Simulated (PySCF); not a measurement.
C$_{2}$H$_{7}$NSi$_{2}$ (SMILES C#C[SiH2][SiH2]N)

Input

```
{"job": {"kind": "nmr", "xc": "PBE0", "basis": "pcSseg-1"}, "charge": 0, "multiplicity": 1}
C      2.750099    -0.720326    -0.022677
C      1.885310     0.115495    -0.047143
Si     0.492712     1.339454    -0.087469
Si    -1.520454     0.277630     0.277924
N     -1.352849    -1.307485    -0.379107
H      3.520340    -1.438126    -0.006283
H      0.818532     2.334861     0.947394
H      0.619584     2.019240    -1.385203
H     -1.908247     0.296204     1.704563
H     -2.661742     0.839804    -0.453931
H     -2.139477    -1.936405    -0.361603
H     -0.502608    -1.821031    -0.212493
```

Command:

```sh
OMP_NUM_THREADS=1 python probes_run.py task.json out
```

Geometry: GFN2-xTB.

These are results of PBE0/pcSseg-1, SCF density, gas phase, non-relativistic (PySCF 2.14.0), not measurements.

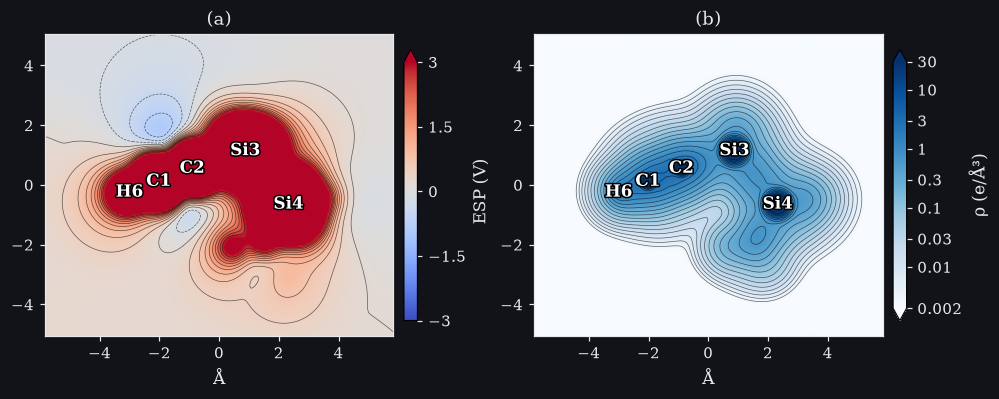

Figure 1. (a) electrostatic potential; (b) electron density on the plane of atoms C2, Si3 and Si4.

Q: What does the map show?

A: The section cuts through C, Si and H sites. C–C (1.20 Å): ρ at the midpoint is about 2.8 e/Å³. C–Si (1.85 Å): ρ is about 0.91 e/Å³ halfway. Si–Si (2.31 Å): ρ at the midpoint is about 0.69 e/Å³. C–H (1.05 Å): ρ at the midpoint is about 2.1 e/Å³. In this plane, outside the dense part of the molecule, the potential is most negative (−0.9 V) near C2.

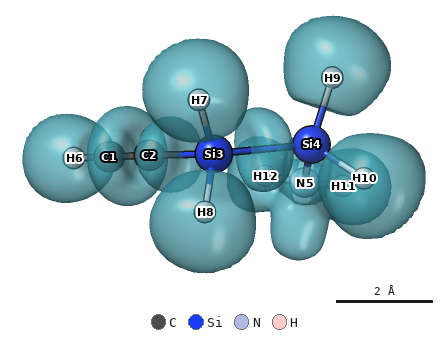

Figure 2. Isosurface of the ELF at 0.75 (cyan), seen from one side. Only the valence region is drawn (cores and ρ < 0.01 e/Å³ removed).

Q: Describe the localisation domains.

A: At this value the surface marks out one region between bonded C–C atoms (shared pairs), one region between bonded C–Si atoms (shared pairs), one region between bonded Si–Si atoms (shared pairs), five regions around hydrogen nuclei and one joined region spread over several atoms (H, N), in which their bonds and any lone pairs are merged. Profiles from the grid: C–C (1.20 Å): the ELF peaks at about 0.85 between the atoms; a multiple bond. Si–N (1.72 Å): the ELF peaks at about 0.90 between the atoms; a shared but strongly polarised pair.

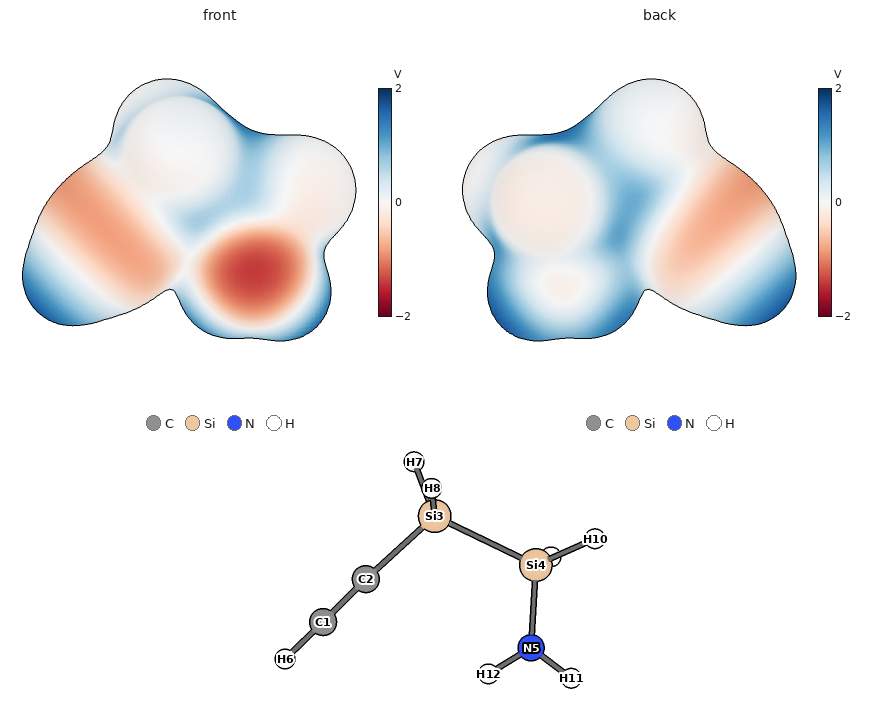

Figure 3. The electrostatic potential painted on the density surface at 0.002 e/bohr³, seen from the front and from behind; red is negative and blue positive. The bare structure is drawn below in the same view.

Q: Which sites attract a positive test charge, and which a negative one?

A: A positive charge is drawn to the negative regions and a negative charge to the positive ones. The most negative region (about −1.4 V) lies over N5, the most positive (about +1.7 V) over H6 and H11. N5 is a likely acceptor of a hydrogen bond.

Q: How polar is the molecule by this calculation?

A: Its dipole moment is 1.43 D.

The PBE0/pcSseg-1 NMR shielding run behind this (12 atoms in its input) needed 20 s of wall time on one thread of Intel Xeon Platinum 8488C, with a peak memory of 0.64 GiB. The host was shared, so the time is rough.
